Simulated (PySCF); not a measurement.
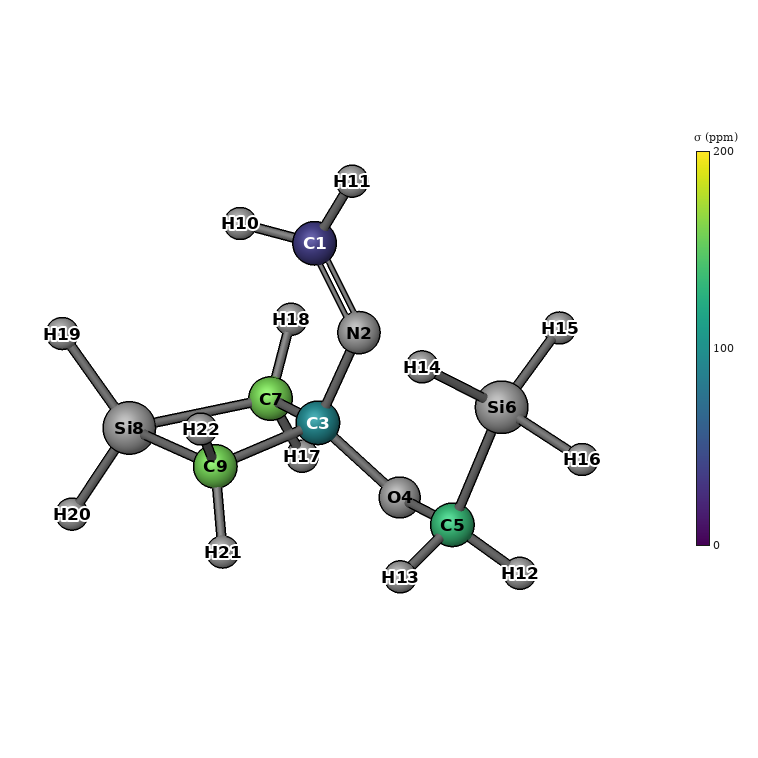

Atoms are coloured by their isotropic NMR shieldings (C only, the others grey). Computed geometry: GFN2-xTB optimisation. No frequency run is at hand to confirm it as a minimum. Level of theory: GIAO PBE0/pcSseg-1 NMR shielding, non-relativistic, gas phase (PySCF 2.14.0).

List the isotropic NMR shieldings of the C atoms.

```json
{"atom": "C1", "σ (ppm)": "36.5"}
{"atom": "C3", "σ (ppm)": "92.2"}
{"atom": "C5", "σ (ppm)": "135.0"}
{"atom": "C7", "σ (ppm)": "157.8"}
{"atom": "C9", "σ (ppm)": "157.7"}
```

The geometry is semi-empirical. Around Si such bond lengths and angles can be off by a tenth of an ångström or more and by several degrees, and values that hang on the shape move with them.

Timing: the PBE0/pcSseg-1 NMR shielding run behind this (22 atoms in its input) took 2 min of wall time on one thread of Arm Neoverse N1, with a peak memory of 1.1 GiB. The host was shared, so the time is rough.
